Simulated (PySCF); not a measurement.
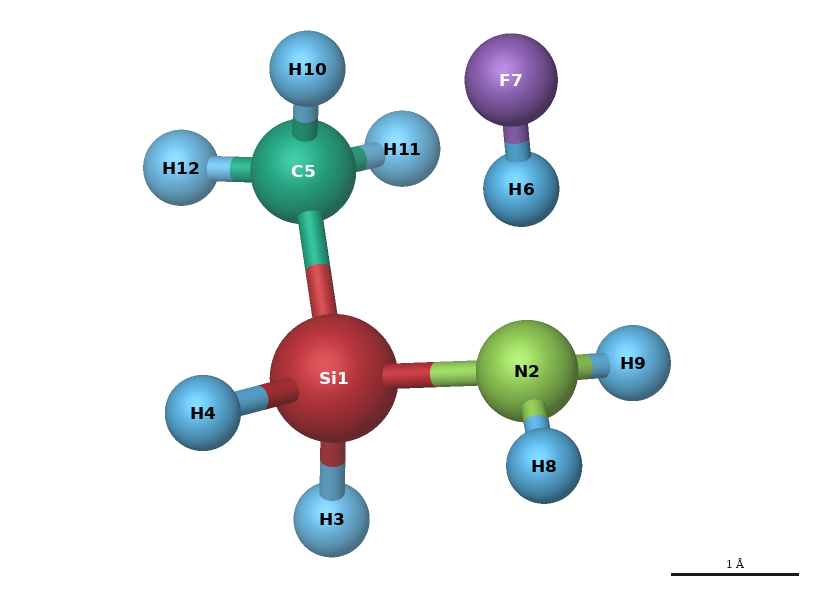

The atoms are numbered. Computed geometry: PBE0-D4/def2-TZVP optimisation. No frequency run is at hand to confirm it as a minimum.

Give these bond angles: N2–Si1–H3, N2–Si1–H4, N2–Si1–C5, H3–Si1–C5, H4–Si1–C5, Si1–N2–H8, Si1–N2–H9, Si1–C5–H10, Si1–C5–H11, Si1–C5–H12.

```csv
angle,degrees
N2–Si1–H3,111.8
N2–Si1–H4,105.1
N2–Si1–C5,108.3
H3–Si1–C5,110.5
H4–Si1–C5,112.7
Si1–N2–H8,115.1
Si1–N2–H9,115.5
Si1–C5–H10,110.1
Si1–C5–H11,111.1
Si1–C5–H12,110.6
```

The PBE0-D4/def2-TZVP run behind this (12 atoms in its input) needed 10 min on 4 threads of Intel Xeon at 2.5 GHz. The host was shared with other jobs.
